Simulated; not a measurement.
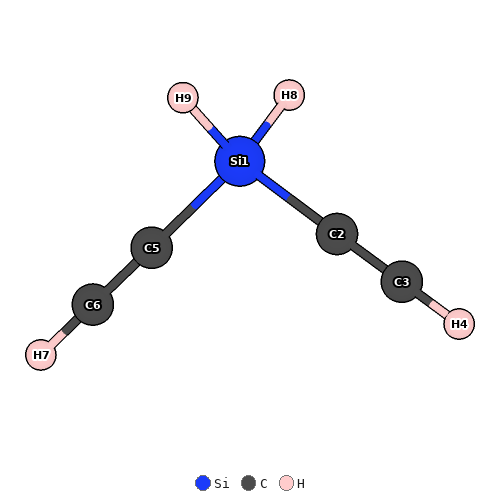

The system is C₄H₄Si with the probe Li+; the picture shows it without the atoms that are moved over the map. The probe is moved over the molecule's main plane. Coordinates scanned: (1) x of the probe's Li atom; (2) y of the probe's Li atom. Nothing is relaxed (molecule and probe rigid). Grid: 13 × 9 points; 49 points were computed and 43 follow by symmetry. At 25 points there is no value (left out of the scan, as a rule where atoms come close). Points are written as (first, second). All energies are given in kJ/mol relative to the lowest grid point. Energies and slopes of some neighbouring points disagree (a jump in structure or state, or too coarse a mesh). All numbers below come from an electronic-structure code, RKS PBE0-D4/def2-SVP.

Range: x of the probe's Li atom from −6.78 to 6.78 Å; y of the probe's Li atom from −4.52 to 4.52 Å.

Q: What will the energy surface look like?

A: The lowest grid point is at (0.00 Å, −2.26 Å) [nearest 2 C at 2.77 Å]. The highest grid point, (−4.52 Å, −2.26 Å) [nearest 1 H at 1.53 Å], lies 161 kJ/mol above the lowest.

| y of the probe's Li atom ↓, x of the probe's Li atom → | −6.78 | −5.65 | −4.52 | −3.39 | −2.26 | −1.13 | 0.00 | 1.13 | 2.26 | 3.39 | 4.52 | 5.65 | 6.78 |
| --- | --- | --- | --- | --- | --- | --- | --- | --- | --- | --- | --- | --- | --- |
| 4.52 | 121 | 118 | 114 | 109 | 102 | 92 | 86 | 92 | 102 | 109 | 114 | 118 | 121 |
| 3.39 | 120 | 114 | 104 | 91 | 78 | 75 | 85 | 75 | 78 | 91 | 104 | 114 | 120 |
| 2.26 | 119 | 108 | 84 | 50 | 55 | – | – | – | 55 | 50 | 84 | 108 | 119 |
| 1.13 | 119 | 103 | 62 | 42 | – | – | – | – | – | 42 | 62 | 103 | 119 |
| 0.00 | 123 | 109 | 94 | – | – | – | – | – | – | – | 94 | 109 | 123 |
| −1.13 | 128 | 126 | – | – | – | – | 38 | – | – | – | – | 126 | 128 |
| −2.26 | 131 | 134 | 161 | – | 145 | 16 | 0 | 16 | 145 | – | 161 | 134 | 131 |
| −3.39 | 131 | 133 | 130 | 111 | 79 | 62 | 61 | 62 | 79 | 111 | 130 | 133 | 131 |
| −4.52 | 130 | 130 | 128 | 120 | 108 | 101 | 99 | 101 | 108 | 120 | 128 | 130 | 130 |

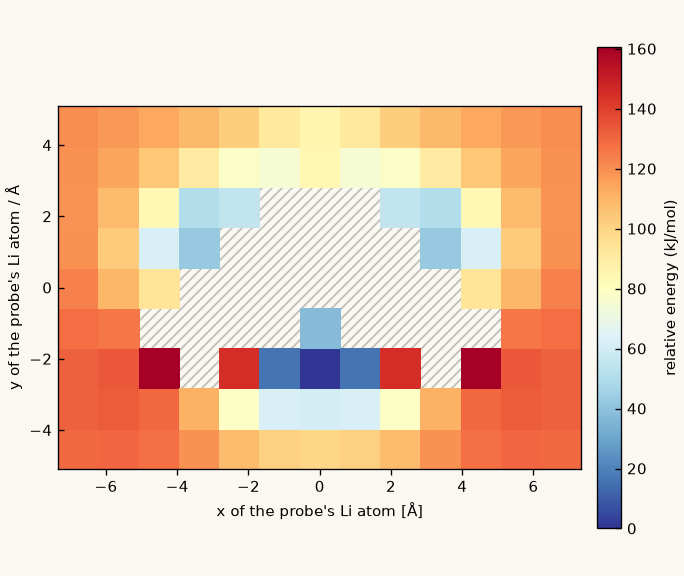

The picture shows one coloured cell a grid point, hatched blanks where no value was computed.

Each point was launched as `dft run input.yaml --threads 1 --pin off --max-ram 2560MiB --backend cpu --events-out ev --progress --plain --runs-dir out`. Time for the 49 points that were run: 3.9 min on 1 thread of Intel(R) Xeon(R) Platinum 8375C CPU @ 2.90GHz (Ice Lake), with other jobs on the host.
